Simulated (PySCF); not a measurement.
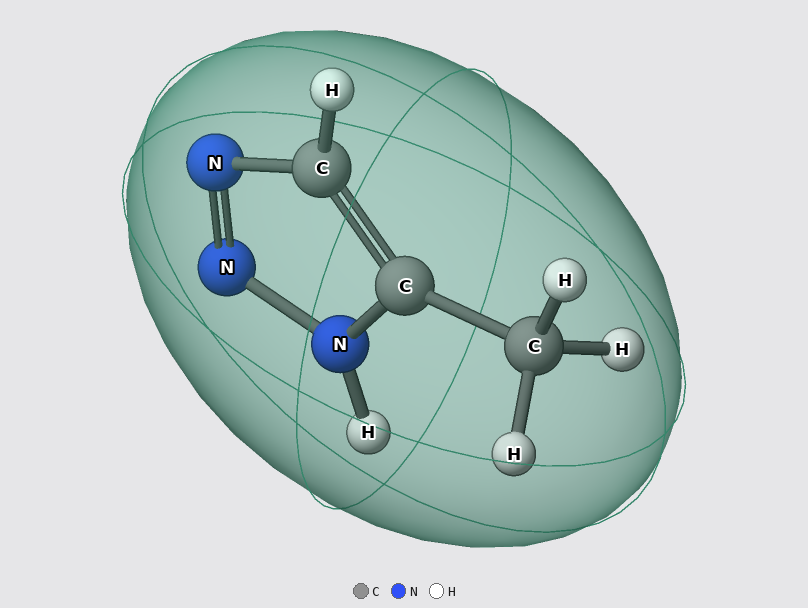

The ellipsoid shows the static dipole polarisability: its half-axes are proportional to the principal values. The geometry was computed by an optimisation with GFN2-xTB. No frequency run is at hand to confirm it as a minimum. Computed with ωB97X-D/def2-SVPD (PySCF 2.14.0).

Question: How large and how anisotropic is the polarisability?

Answer: Principal values 37.8, 57.7, 66.1 bohr³; mean 53.9 bohr³ (7.99 Å³); anisotropy 25.2 bohr³, so the longest axis is 1.75 times the shortest.

The TDDFT wB97X-D/def2-SVPD run behind this (11 atoms in its input) took 17 s of wall time on one thread of Arm Neoverse V1, with a peak memory of 0.7 GiB. The host was shared, so the time is rough.
